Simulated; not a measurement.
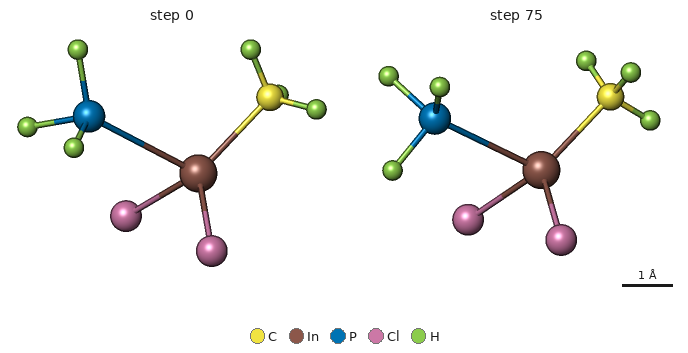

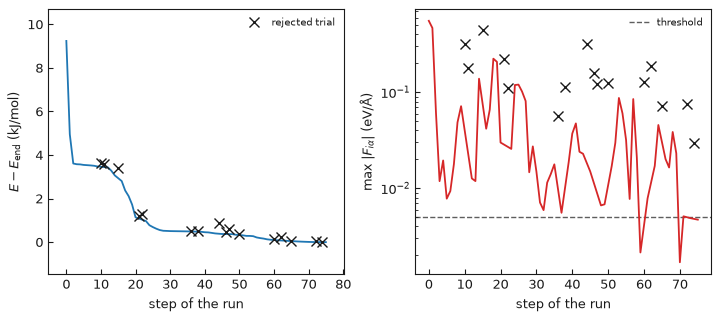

First and last geometry of a relaxation of CH6Cl2InP, with the history of the run. Style: ball-and-stick. Shown at a tilt.

The start comes from PBE-D4/def2-SVP.

These are results of RKS PBE0-D4/def2-TZVP, not measurements.

Input file:
```yaml
crystal:
  periodic: [false, false, false]
  atoms:
    - {symbol: C, position_ang: [-2.046075, 0.297962, 0.776914]}
    - {symbol: In, position_ang: [-0.601906, 0.329768, -0.832245]}
    - {symbol: P, position_ang: [1.926259, -0.495602, 0.175552]}
    - {symbol: Cl, position_ang: [-0.501209, -1.383016, -2.503190]}
    - {symbol: Cl, position_ang: [0.372256, 2.362059, -1.642294]}
    - {symbol: H, position_ang: [-2.871348, -0.386311, 0.505518]}
    - {symbol: H, position_ang: [-2.433233, 1.321923, 0.932573]}
    - {symbol: H, position_ang: [-1.548440, -0.060531, 1.698058]}
    - {symbol: H, position_ang: [2.314247, -0.871412, 1.503662]}
    - {symbol: H, position_ang: [2.973120, 0.443943, -0.077140]}
    - {symbol: H, position_ang: [2.481728, -1.615682, -0.516906]}
basis:
  gaussian: {orbitals: def2-TZVP}
hamiltonian: {xc: pbe0, dispersion: d4}
relax: {f_tol: 0.005, max_steps: 150}
```

Launched with:
```bash
dft run in.yaml --threads 4 --pin off --events-out ev --progress --plain --max-ram 11315MiB
```

Did the run converge, and what did it change?

Answer. It converged. The energy falls by 9.24 kJ/mol in 59 accepted moves (75 points after the start). Largest force component: 0.56 eV/Å at the start, 0.0047 eV/Å at the end. The line search rejected the trial steps at points 10, 11, 15, 21, 22, 36, 38, 44 and more of the run, counted from 0. The forces were under the threshold at step 59 (counted from 0), but the run went on from there. The atom that moves furthest after the best rigid fit is H9 (1.23 Å). Largest moves by element: H 1.23 Å, Cl 0.28 Å, C 0.15 Å, In 0.09 Å, P 0.08 Å. Among the contacts that change: In2–P3 2.844 → 2.751 Å, In2–Cl4 2.395 → 2.361 Å, C1–In2 2.162 → 2.133 Å, P3–H10 1.429 → 1.407 Å. Among the angles between lasting bonds that change: In2–P3–H11 113.7° → 123.0°, In2–P3–H9 130.2° → 123.2°, In2–P3–H10 113.4° → 108.5°. Among other motions, groups turn about In2–P3 by about 60°, C1–In2 by about 55°. The run took 7.9 min on 4 threads of Arm Neoverse V1 (shared host).

| step | E − E(0), kJ/mol | largest force component, eV/Å | note |
| --- | --- | --- | --- |
| 0 | 0.00 | 0.5551 |  |
| 1 | -4.29 | 0.4675 |  |
| 2 | -5.63 | 0.0609 |  |
| 3 | -5.66 | 0.0119 |  |
| 4 | -5.67 | 0.0195 |  |
| 5 | -5.69 | 0.0078 |  |
| 6 | -5.70 | 0.0094 |  |
| 7 | -5.72 | 0.0179 |  |
| 8 | -5.73 | 0.0486 |  |
| 9 | -5.76 | 0.0716 |  |
| 10 | -5.60 | 0.3204 | rejected |
| 13 | -5.96 | 0.0119 |  |
| 17 | -6.87 | 0.0661 |  |
| 20 | -8.10 | 0.0300 |  |
| 24 | -8.46 | 0.1190 |  |
| 27 | -8.69 | 0.0811 |  |
| 31 | -8.74 | 0.0071 |  |
| 34 | -8.74 | 0.0140 |  |
| 37 | -8.75 | 0.0056 |  |
| 41 | -8.79 | 0.0474 |  |
| 44 | -8.36 | 0.3212 | rejected |
| 48 | -8.87 | 0.0066 |  |
| 51 | -8.93 | 0.0170 |  |
| 54 | -8.97 | 0.0603 |  |
| 58 | -9.11 | 0.0210 |  |
| 61 | -9.15 | 0.0079 |  |
| 65 | -9.17 | 0.0728 | rejected |
| 68 | -9.22 | 0.0386 |  |
| 72 | -9.21 | 0.0764 | rejected |
| 75 | -9.24 | 0.0047 |  |
